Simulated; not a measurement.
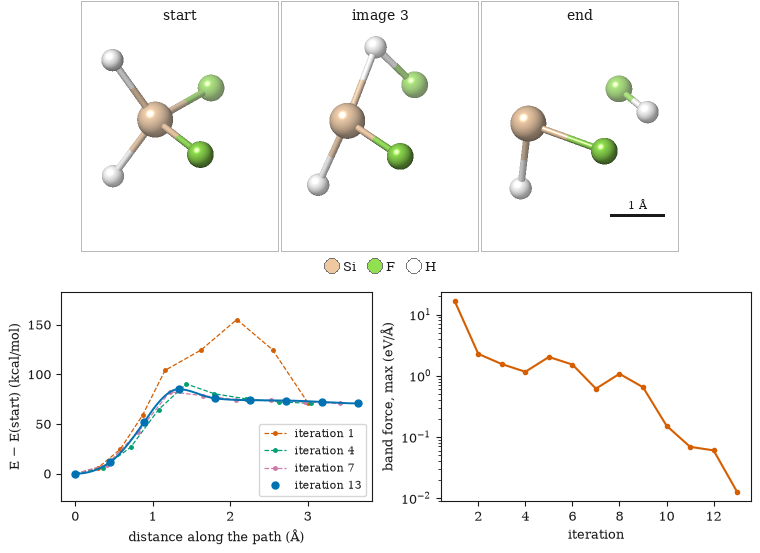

NEB run on SiH2F2. Images are numbered from 0 (start) to 8 (end). The plot follows the band through its iterations. A ball-and-stick model, seen from a free direction.

Level of theory: RKS B3LYP-D4/def2-SVP. Run with 7 movable images; climbing image; force threshold 0.05 eV/Å; iteration limit 60; starting path through a guess of the saddle point.

Q: Judge this run.

A: The result is final at these settings. The band converged in 13 iterations. The largest component of the band force went from 16 to 0.013 eV/Å. The climbing image converged on the top of the path. Its vibrational analysis gives one imaginary mode (1212i cm⁻¹), as a transition state must have. The first iteration put the highest image at 155.3 kcal/mol. The highest point, image 3, lies 85.1 kcal/mol above the start and 14.3 kcal/mol above the end; the end is at +70.8 kcal/mol relative to the start.

The run took 94 s on 1 thread of Arm Neoverse V2, with other jobs on the host, peak memory 0.1 GiB.
